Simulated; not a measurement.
# BrClMg···NH₃: what the fields show

Input file:

```
crystal:
  periodic: [false, false, false]
  atoms:
    - { symbol: Mg, position_ang: [-1.1637, -0.5024, -0.7953] }
    - { symbol: Br, position_ang: [0.7004, -2.2822, 0.8345] }
    - { symbol: Cl, position_ang: [-2.8365, -0.4813, -2.1217] }
    - { symbol: H, position_ang: [0.9749, -0.3069, 0.7865] }
    - { symbol: "N", position_ang: [0.569, 0.8708, 0.3186] }
    - { symbol: H, position_ang: [0.3846, 1.4383, 1.1365] }
    - { symbol: H, position_ang: [1.3713, 1.2636, -0.159] }
basis:
  gaussian: { orbitals: def2-SVP }
hamiltonian:
  xc: pbe0
  dispersion: d4
relax:
  f_tol: 0.15
  max_steps: 25
  restrain:
    - { distance: [0, 4], at: 3.42, k: 30.0 }
    - { distance: [3, 1], at: 2.81, k: 30.0 }
    - { distance: [0, 1], at: 2.61, k: 30.0 }
    - { distance: [3, 4], at: 1.02, k: 30.0 }
output:
  orbitals: {}
```

Run with:

```sh
dft run input.yaml --threads 2 --pin off --max-ram 3072MiB --backend cpu --events-out ev --progress --plain --runs-dir out
```

The fields are those of the run's last geometry, not of the input's.

Not at a stationary point (largest force 1.6 eV/Å).

These are results of an electronic-structure code, RKS PBE0-D4/def2-SVP, not measurements.

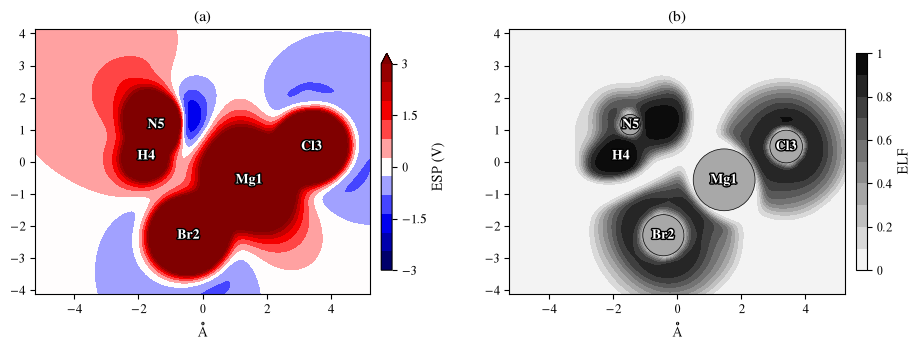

Figure 1. (a) electrostatic potential; (b) ELF on the plane of atoms Br2, Mg1 and Cl3. Grey discs cover the atomic cores in the ELF map.

### What do the fields say about this system?

- The section cuts through Mg, Br, Cl, H and N sites.
- Mg1···N5 (3.40 Å): the ELF is about 0.15 at the midpoint.
- Mg–Cl (2.20 Å): the ELF peaks at about 0.85 in the valence shell of Cl, 0.9 Å from its nucleus, and falls to about 0.05 next to Mg (a largely ionic contact).
- Mg–Br (2.56 Å): the ELF peaks at about 0.85 in the valence shell of Br, 1.2 Å from its nucleus, and falls to about 0.05 next to Mg: a largely ionic contact.
- N–H (1.02 Å): the ELF climbs to about 1 towards the hydrogen, as it does in any bond to H; an ordinary covalent bond to hydrogen.
- Outside the dense part of the complex the potential is most negative (−1.8 V) near N5.

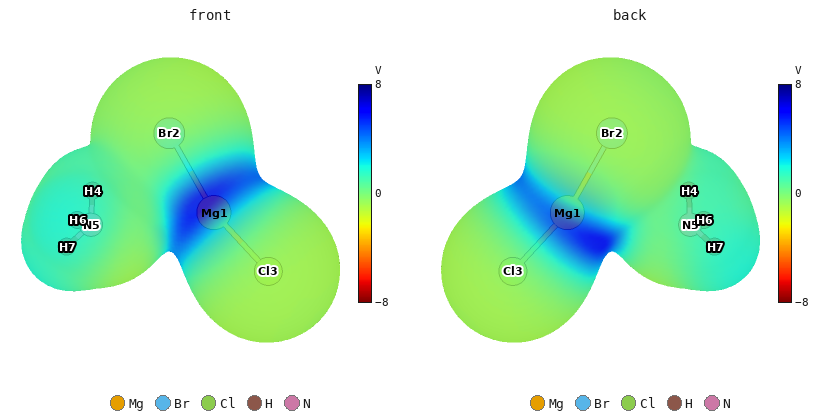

Figure 2. The molecular electrostatic potential painted on the density surface at 0.002 e/bohr³, seen from the front and from behind; the colour scale runs from red (negative) to blue (positive).

### Where is the surface potential most negative and most positive?

The most negative region (about −0.9 V) lies over Br2 and Cl3, the most positive (about +6.1 V) over Mg1.

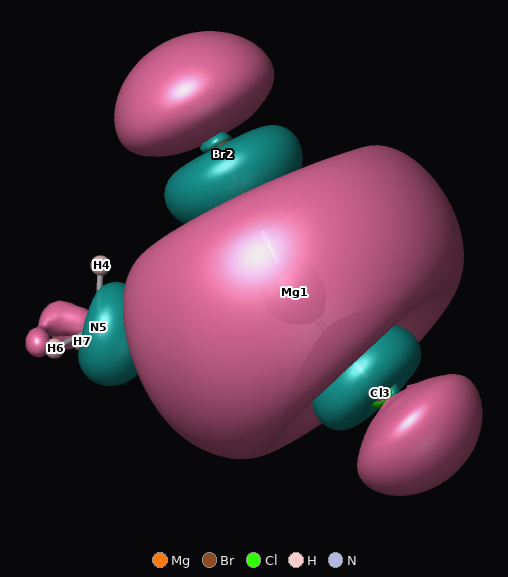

Figure 3. One frontier orbital at ±0.04 Å⁻³ᐟ² (teal and pink are the two phases), seen at a tilt.

### Which orbital is it: HOMO or LUMO?

The LUMO, at −1.76 eV. By Hirshfeld shares it lies mainly on Mg1 (about 65 %), Br2 (about 15 %) and Cl3 (about 10 %).

Time and hardware: the PBE0-D4/def2-SVP relaxation behind this (7 atoms in its input) took 7.7 s on 2 threads of AMD EPYC 9R45 (Zen 5), with a peak memory of 0.23 GiB. The host was shared with other jobs. The program was a development build.
